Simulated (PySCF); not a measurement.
Geometry relaxation, with input and output: C$_{4}$N$_{4}$O$_{4}$W

The run: geometry relaxation of C$_{4}$N$_{4}$O$_{4}$W (cis-W(N2)2(CO)4), SMILES N#[N]->[W](<-[C-]#[O+])(<-[C-]#[O+])(<-[C-]#[O+])(<-[C-]#[O+])<-[N]#N. Method and program: PBE0-D3(BJ)/def2-SVP geometry optimisation, gas phase (PySCF 2.14.0).

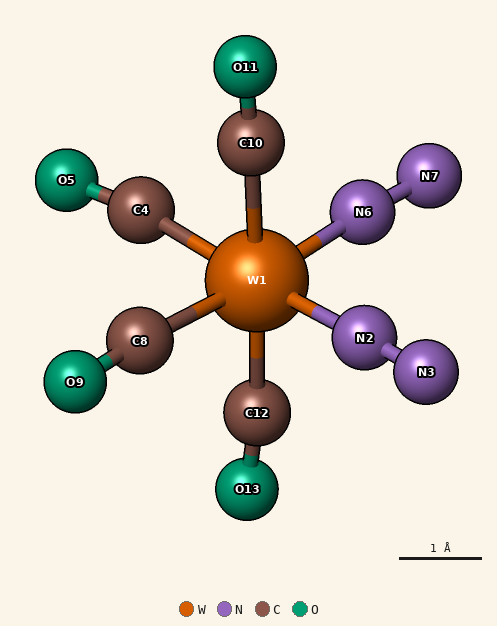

**Figure 1.** The structure as given in the input (ball-and-stick view, seen at an oblique angle; atoms are numbered from 1 in the order of the input). Sticks mark near contacts. Bond lengths as drawn: C–O 1.12 to 1.19 Å, C–W 1.94 to 2.09 Å, N–N 1.09 to 1.15 Å and N–W 1.86 to 1.92 Å.

### Key numbers

- outcome: converged
- total energy: −738.336766 hartree
- dipole moment: 1.97 D
- point group: C2v
- hardware: 1 CPU thread, shared host
- wall time: 4.4 min
- peak memory: 0.94 GiB

### Input
```
{"job": {"xc": "PBE0", "basis": "def2-SVP", "d3": "d3bj", "grid": 1, "maxiter": 30, "shake": 0.03, "kind": "geom"}, "charge": 0, "multiplicity": 1}
W      0.077490    -0.076700     0.028760
N      0.008660    -0.016960     1.942520
N     -0.024450    -0.011940     3.032300
C      0.126510     0.008840    -2.004210
O      0.004790    -0.017720    -3.163400
N      1.937120     0.025210     0.033080
N      3.086760     0.012500     0.058710
C     -1.947520     0.006580    -0.004430
O     -3.137310     0.001350     0.044830
C     -0.005000     2.007760     0.047770
O     -0.056310     3.142090     0.018910
C      0.041910    -2.012510     0.031930
O     -0.082020    -3.120610    -0.044580
```

The first line tells a small driver script what to run in PySCF; the rest is the geometry in Å.

Run as:
```bash
OMP_NUM_THREADS=1 python <driver script> task.json out
```

### What the program printed
```
step   0  E = -738.27555004  max force = 0.185564
step   1  E = -738.32513351  max force = 0.069354
step   2  E = -738.33367283  max force = 0.020327
step   3  E = -738.33602280  max force = 0.010926
step   4  E = -738.33669262  max force = 0.004318
step   5  E = -738.33675060  max force = 0.001147
step   6  E = -738.33676006  max force = 0.000594
step   7  E = -738.33676439  max force = 0.000966
step   8  E = -738.33676637  max force = 0.000252
optimisation converged
```

### Trajectory as extended XYZ (Å, eV, eV/Å), 9 frames, from step=0 to step=8
```
13
Properties=species:S:1:pos:R:3:forces:R:3 step=0 energy=-20089.50098
W     0.0775   -0.0767    0.0288   -4.3139   4.1883  -3.5913
N     0.0087   -0.0170    1.9425    0.0635  -0.5133   0.4323
N    -0.0244   -0.0119    3.0323   -0.1174   0.2119   3.9995
C     0.1265    0.0088   -2.0042   -0.8885  -0.8344  -3.2145
O     0.0048   -0.0177   -3.1634    0.5519   0.3526   2.4082
N     1.9371    0.0252    0.0331    9.5421  -0.6470   0.5301
N     3.0868    0.0125    0.0587   -3.7206   0.3669  -0.1727
C    -1.9475    0.0066   -0.0044   -5.6099  -0.8454   0.4011
O    -3.1373    0.0014    0.0448    4.6094   0.3099  -0.3513
C    -0.0050    2.0078    0.0478    0.1219   0.2310  -0.2375
O    -0.0563    3.1421    0.0189   -0.0759   0.3877   0.0824
C     0.0419   -2.0125    0.0319    0.0810   0.5936  -0.2539
O    -0.0820   -3.1206   -0.0446   -0.2437  -3.8020  -0.0323
13
Properties=species:S:1:pos:R:3:forces:R:3 step=1 energy=-20090.85022
W     0.0529   -0.0501    0.0073   -1.8319   2.0902  -1.6036
N     0.0581   -0.0312    2.0308   -0.1368  -0.2292   1.1051
N     0.0677   -0.0326    3.1406    0.0338   0.0790   0.3682
C     0.0432    0.0207   -2.0483   -0.3546  -0.5219  -0.3218
O    -0.0795    0.0160   -3.1904    0.2635   0.1843   0.4753
N     2.0443    0.0126    0.0948    3.5663  -0.3647   0.1683
N     3.1683    0.0059    0.1577   -1.6237   0.1683  -0.0992
C    -1.9990    0.0097   -0.0603   -1.0860  -0.5046   0.3337
O    -3.1540    0.0212   -0.0482    1.1738   0.1476  -0.1579
C    -0.0299    2.0522    0.0013    0.1762  -0.4738  -0.0781
O    -0.0867    3.1885   -0.0321   -0.0697   0.2912   0.0326
C     0.0247   -2.0661    0.0120   -0.1683  -0.0963  -0.3255
O    -0.0795   -3.1989   -0.0431    0.0572  -0.7700   0.1028
13
Properties=species:S:1:pos:R:3:forces:R:3 step=2 energy=-20091.08258
W     0.0361   -0.0231    0.0020   -0.6716   0.3724  -0.4687
N    -0.0841    0.0010    2.0909    0.3402  -0.1016   1.0452
N    -0.1336    0.0175    3.2033   -0.0755   0.0127  -0.5297
C     0.0722   -0.0098   -2.0242   -0.2824  -0.0459   0.3856
O     0.0246   -0.0055   -3.1657    0.1022   0.0226  -0.4559
N     2.1131    0.0304   -0.0320    0.2820  -0.1582   0.3402
N     3.2204    0.0494   -0.0365    0.4425   0.0543  -0.0867
C    -1.9912   -0.0314    0.0121    0.7338   0.0116  -0.0957
O    -3.1302   -0.0230    0.0322   -0.8307  -0.0082  -0.0223
C     0.0167    2.0461    0.0277   -0.0563  -0.0879  -0.1202
O    -0.0194    3.1867    0.0198    0.0041   0.1912   0.0266
C    -0.0057   -2.0738   -0.0312   -0.0608  -0.5536  -0.0471
O    -0.0884   -3.2165   -0.0761    0.0724   0.2904   0.0289
13
Properties=species:S:1:pos:R:3:forces:R:3 step=3 energy=-20091.14653
W     0.0065    0.0038   -0.0151   -0.1675  -0.4046  -0.0039
N     0.0626   -0.0302    2.1154   -0.0758   0.1187   0.4246
N     0.0922   -0.0364    3.2255   -0.0009  -0.0373  -0.2997
C    -0.0368    0.0155   -2.0268    0.1433   0.0939   0.1556
O    -0.0883    0.0373   -3.1706   -0.0138  -0.0434  -0.2803
N     2.1302   -0.0169    0.1113   -0.3669   0.1337  -0.1867
N     3.2331   -0.0191    0.1767    0.5618  -0.0410   0.0642
C    -2.0082   -0.0068   -0.0729    0.3936   0.1411   0.1294
O    -3.1507    0.0091   -0.1120   -0.4627  -0.0649  -0.0337
C    -0.0429    2.0602   -0.0386    0.0286   0.1470   0.0761
O    -0.0990    3.2023   -0.0660   -0.0088   0.0158  -0.0366
C    -0.0101   -2.0630   -0.0396   -0.0625  -0.3818   0.0131
O    -0.0579   -3.2078   -0.0650    0.0317   0.3228  -0.0222
13
Properties=species:S:1:pos:R:3:forces:R:3 step=4 energy=-20091.16476
W     0.0070   -0.0059   -0.0077   -0.1703  -0.0671  -0.1209
N     0.0182   -0.0152    2.1301    0.0288   0.0164   0.0020
N     0.0218   -0.0139    3.2384   -0.0107  -0.0101   0.0143
C    -0.0024    0.0058   -2.0285    0.0058   0.0412  -0.0197
O    -0.0327    0.0193   -3.1761    0.0199  -0.0201   0.1005
N     2.1419   -0.0022    0.0609    0.2128   0.0230   0.0002
N     3.2510    0.0029    0.0980   -0.1855  -0.0095  -0.0091
C    -2.0138   -0.0128   -0.0406   -0.1286   0.0576   0.0086
O    -3.1625   -0.0074   -0.0684    0.2220  -0.0278   0.0043
C    -0.0291    2.0637   -0.0169    0.0024   0.0271   0.0184
O    -0.0780    3.2064   -0.0412    0.0009  -0.0751  -0.0153
C    -0.0203   -2.0755   -0.0444   -0.0062   0.0133   0.0391
O    -0.0706   -3.2174   -0.0816    0.0086   0.0310  -0.0224
13
Properties=species:S:1:pos:R:3:forces:R:3 step=5 energy=-20091.16633
W     0.0036   -0.0060   -0.0063   -0.0241  -0.0161  -0.0201
N     0.0141   -0.0181    2.1340    0.0266   0.0110   0.0161
N     0.0150   -0.0204    3.2423   -0.0069  -0.0059  -0.0065
C     0.0030    0.0097   -2.0221   -0.0184   0.0007  -0.0066
O    -0.0181    0.0216   -3.1693    0.0181  -0.0044  -0.0014
N     2.1421   -0.0004    0.0527    0.0590   0.0023   0.0193
N     3.2502    0.0040    0.0841   -0.0390  -0.0019  -0.0091
C    -2.0114   -0.0092   -0.0355   -0.0132   0.0125  -0.0037
O    -3.1585   -0.0076   -0.0618   -0.0050  -0.0074   0.0017
C    -0.0318    2.0609   -0.0205    0.0044   0.0120   0.0225
O    -0.0808    3.2030   -0.0509   -0.0019  -0.0104  -0.0134
C    -0.0241   -2.0741   -0.0418   -0.0031   0.0087   0.0150
O    -0.0727   -3.2157   -0.0829    0.0036  -0.0012  -0.0138
13
Properties=species:S:1:pos:R:3:forces:R:3 step=6 energy=-20091.16659
W     0.0007   -0.0061   -0.0061    0.0080   0.0009   0.0195
N     0.0192   -0.0135    2.1357    0.0039  -0.0076  -0.0046
N     0.0224   -0.0148    3.2440    0.0001  -0.0007   0.0015
C     0.0024    0.0069   -2.0215   -0.0108   0.0029   0.0028
O    -0.0124    0.0159   -3.1687    0.0109  -0.0019  -0.0115
N     2.1416   -0.0004    0.0546   -0.0305  -0.0045   0.0063
N     3.2492    0.0036    0.0851    0.0305   0.0004  -0.0039
C    -2.0143   -0.0087   -0.0362    0.0169  -0.0018  -0.0001
O    -3.1613   -0.0095   -0.0633   -0.0259  -0.0002   0.0013
C    -0.0333    2.0604   -0.0166   -0.0019   0.0070  -0.0090
O    -0.0823    3.2023   -0.0485   -0.0001   0.0057  -0.0025
C    -0.0271   -2.0735   -0.0450   -0.0023   0.0138   0.0075
O    -0.0741   -3.2149   -0.0915    0.0012  -0.0138  -0.0073
13
Properties=species:S:1:pos:R:3:forces:R:3 step=7 energy=-20091.16671
W    -0.0012   -0.0047   -0.0041    0.0140   0.0130   0.0134
N     0.0214   -0.0181    2.1384   -0.0061   0.0056  -0.0218
N     0.0258   -0.0235    3.2466    0.0037  -0.0023   0.0102
C     0.0036    0.0099   -2.0198   -0.0039  -0.0103   0.0035
O    -0.0040    0.0186   -3.1671    0.0032   0.0016  -0.0016
N     2.1412   -0.0015    0.0553   -0.0497   0.0001   0.0038
N     3.2488    0.0009    0.0835    0.0341  -0.0004  -0.0021
C    -2.0168   -0.0067   -0.0335    0.0121  -0.0090   0.0001
O    -3.1639   -0.0087   -0.0600   -0.0054   0.0034   0.0016
C    -0.0360    2.0625   -0.0219    0.0011  -0.0062   0.0048
O    -0.0858    3.2041   -0.0603   -0.0004   0.0060  -0.0032
C    -0.0284   -2.0718   -0.0427   -0.0022   0.0126  -0.0073
O    -0.0739   -3.2131   -0.0922   -0.0006  -0.0142  -0.0015
13
Properties=species:S:1:pos:R:3:forces:R:3 step=8 energy=-20091.16676
W    -0.0014   -0.0046   -0.0037    0.0129   0.0076   0.0097
N     0.0216   -0.0167    2.1383   -0.0053   0.0019  -0.0079
N     0.0267   -0.0220    3.2465    0.0031  -0.0013   0.0022
C     0.0039    0.0086   -2.0194   -0.0003  -0.0042   0.0004
O    -0.0024    0.0165   -3.1668    0.0008   0.0003   0.0000
N     2.1402   -0.0013    0.0559   -0.0077   0.0005   0.0022
N     3.2481    0.0010    0.0835   -0.0014  -0.0006  -0.0016
C    -2.0168   -0.0073   -0.0326    0.0002  -0.0036   0.0004
O    -3.1640   -0.0092   -0.0584   -0.0007   0.0015   0.0011
C    -0.0359    2.0629   -0.0212   -0.0004  -0.0042   0.0000
O    -0.0855    3.2046   -0.0602    0.0001   0.0008  -0.0015
C    -0.0291   -2.0716   -0.0442   -0.0009   0.0028  -0.0039
O    -0.0748   -3.2130   -0.0955   -0.0005  -0.0016  -0.0010
```

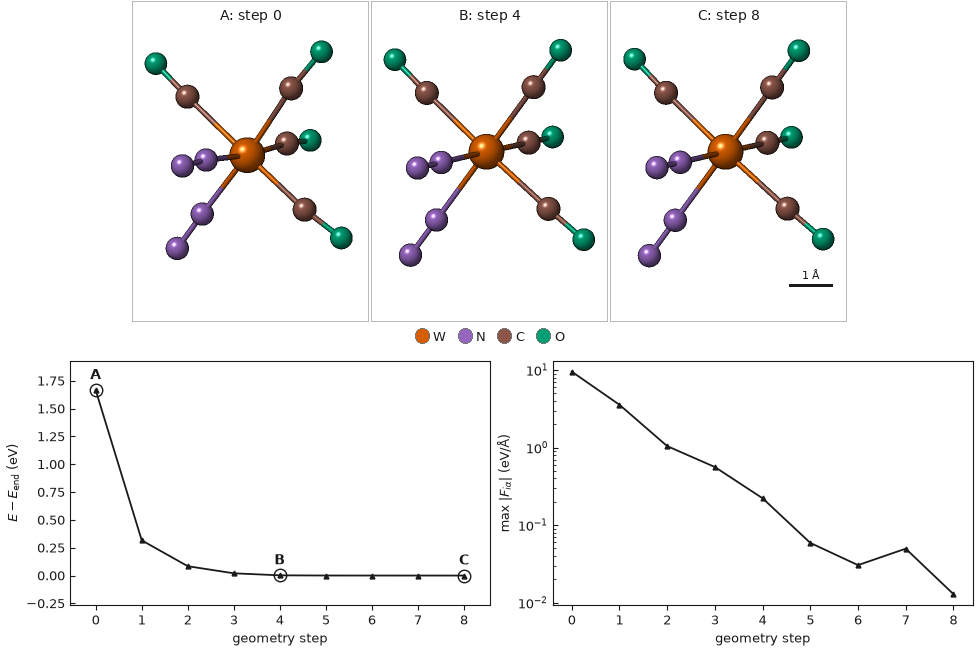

**Figure 2.** Frames of the relaxation (ball-and-stick view, seen at a tilt) above the curves, on which the letters mark them (steps are counted from 0).

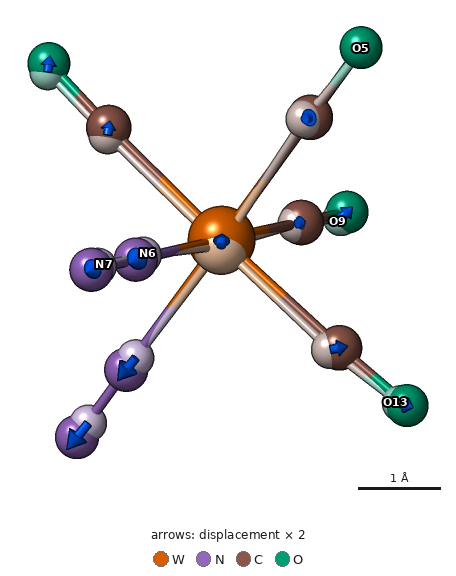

**Figure 3.** Start (faint) and end (solid) with the displacements as blue arrows, magnified 2 times (ball-and-stick view, seen at a tilt). The two geometries are laid on each other by the best rigid fit. N3 moves most after the best rigid fit: 0.22 Å. Largest moves by element: N 0.22 Å, C 0.13 Å, W 0.11 Å, O 0.11 Å. Distances before and after: W1–N6 1.862 → 2.143 Å, W1–N2 1.916 → 2.142 Å, W1–C12 1.936 → 2.068 Å, C8–O9 1.191 → 1.147 Å. Among the angles that change: W1–C4–O5 171.7° → 179.5°, N6–W1–C8 174.4° → 179.2°, W1–C12–O13 173.3° → 177.9°. Over 8 geometry steps the energy falls by 1.666 eV. Largest force component: 9.5 eV/Å at the start, 0.013 eV/Å at the end. (Atoms are counted from 1 in the order of the input.)

Hardware: one thread of Arm Neoverse V1. The machine was shared with other jobs.
